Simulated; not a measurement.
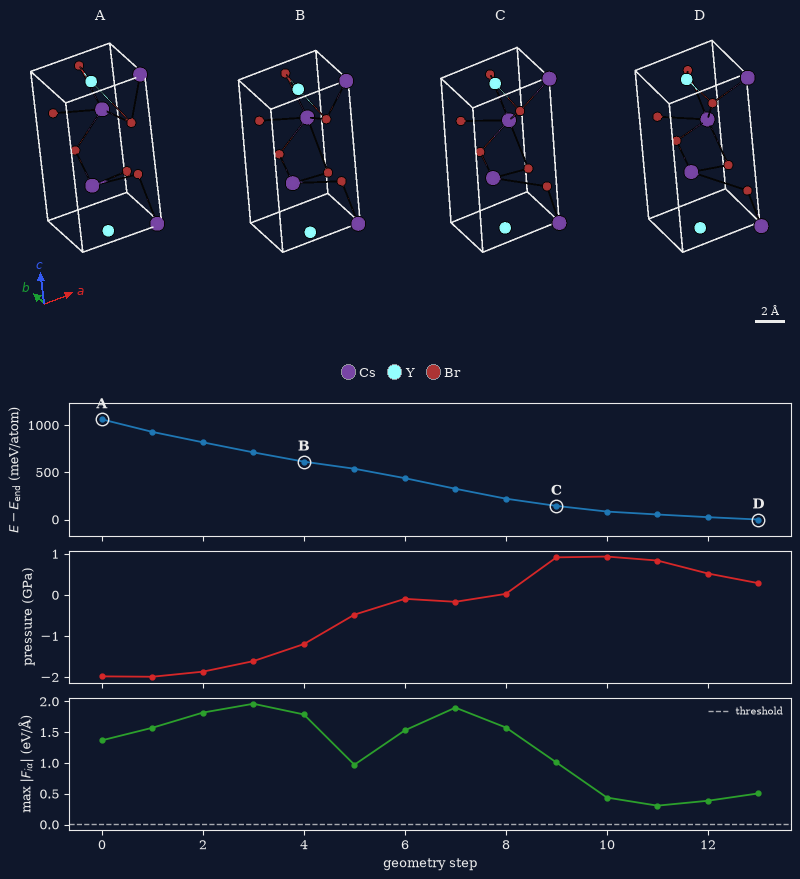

Frames of a relaxation of solid Cs$_{3}$YBr$_{6}$ (built on the Pr3NF6-1 type type), marked on the history of the run. Style: ball-and-stick. Shown: the cell of the calculation, slightly off an axis.

Computed with an electronic-structure code, DFT, PBEsol, plane waves, PAW.

Input
```yaml
crystal:
  lattice:
    - [5.92957223, 0.0, 0.0]
    - [0.05104247, 8.81031269, 0.0]
    - [2.62833179, 4.30294991, 9.24717401]
  atoms:
    - { symbol: Cs, position: [0.958818, 0.037258, 0.000417] }
    - { symbol: Cs, position: [0.339, 0.345305, 0.30847] }
    - { symbol: Cs, position: [0.679705, 0.644128, 0.692477] }
    - { symbol: "Y", position: [0.445121, 0.2761, 0.000778] }
    - { symbol: Br, position: [0.807097, 0.070047, 0.354998] }
    - { symbol: Br, position: [0.297534, 0.647079, 0.488613] }
    - { symbol: Br, position: [0.873762, 0.591571, 0.252136] }
    - { symbol: Br, position: [0.504214, 0.760255, 0.994365] }
    - { symbol: Br, position: [0.87425, 0.27137, 0.64338] }
    - { symbol: Br, position: [0.168499, 0.882887, 0.712366] }
kpoints:
  mp_grid: { grid: [4, 4, 2] }
hamiltonian:
  xc: pbesol
scf:
  occupations: { method: fermi_dirac, width: 0.03 }
relax:
  f_tol: 0.01
  cell: {}
  max_steps: 120
output:
  write_density: true
  write_potential: true
  elf: true
  volumetric_format: npy
```

Launched with:
```bash
dft run input.yaml --threads 4 --pin off --max-ram 4608MiB --backend cpu --events-out ev --progress --plain --runs-dir out
```

### What happens along the run?

The run was cut off at its time limit before the relaxation converged, so the last structure is only a point on the way. Br9 moves most relative to the cell: 1.85 Å along [−3 0 2]. Largest moves by element: Br 1.85 Å, Cs 1.28 Å, Y 0.77 Å. Cell: a 5.930 → 5.837 Å (−1.6 %), b 8.810 → 8.880 Å (+0.8 %), c 10.533 → 10.486 Å (−0.4 %), α 65.8° → 64.1°, β 75.5° → 72.4°, γ 89.7° → 88.2°. Volume −4.2 %. Near-neighbour distances that change, for instance: Y4–Br5 4.360 → 2.660 Å, Y4–Br8 4.253 → 2.585 Å, Y4–Br9 3.999 → 2.568 Å, Cs1–Br9 5.607 → 4.355 Å. Bond angles that change, for instance: Br5–Cs1–Br9 136.7° → 76.3°, Cs2–Br8–Cs3 102.0° → 157.1°, Cs1–Br5–Cs2 101.1° → 143.1°. The space group stays P1 (No. 1). The energy falls by 1061 meV per atom in 13 geometry steps. The largest force component goes from 1.4 to 0.51 eV/Å. Pressure: −1.98 GPa at the start and 0.29 GPa at the end. From step 0 to 4: Br9 moves most (0.73 Å), volume −10.1 %, energy −448 meV per atom. From step 4 to 9: Br8 moves most (0.80 Å), volume −2.8 %, energy −469 meV per atom. From step 9 to 13: Br6 moves most (0.61 Å), volume +9.6 %, energy −144 meV per atom.

```
step  E − E(0), meV/atom  largest force component, eV/Å  pressure, GPa  volume, Å³/atom
   0                0.00                         1.3684          -1.98           48.309
   1             -132.94                         1.5726          -1.99           46.593
   2             -243.17                         1.8192          -1.87           45.291
   3             -349.84                         1.9626          -1.61           44.223
   4             -448.02                         1.7889          -1.20           43.409
   5             -523.21                         0.9719          -0.48           42.785
   6             -623.02                         1.5309          -0.09           42.411
   7             -735.29                         1.8996          -0.17           42.262
   8             -840.42                         1.5767           0.03           42.120
   9             -916.93                         1.0089           0.92           42.196
  10             -976.91                         0.4388           0.94           42.998
  11            -1007.93                         0.3074           0.84           43.932
  12            -1036.21                         0.3870           0.52           45.228
  13            -1061.23                         0.5063           0.29           46.258
```

Cost: the PBEsol relaxation behind this (10 atoms in its input) was stopped at its time limit after 5.8 min of wall time on 4 threads of Intel Xeon at 2.5 GHz (Skylake/Cascade Lake), with a peak memory of 1.2 GiB. The host was shared with other jobs. The program was a development build.
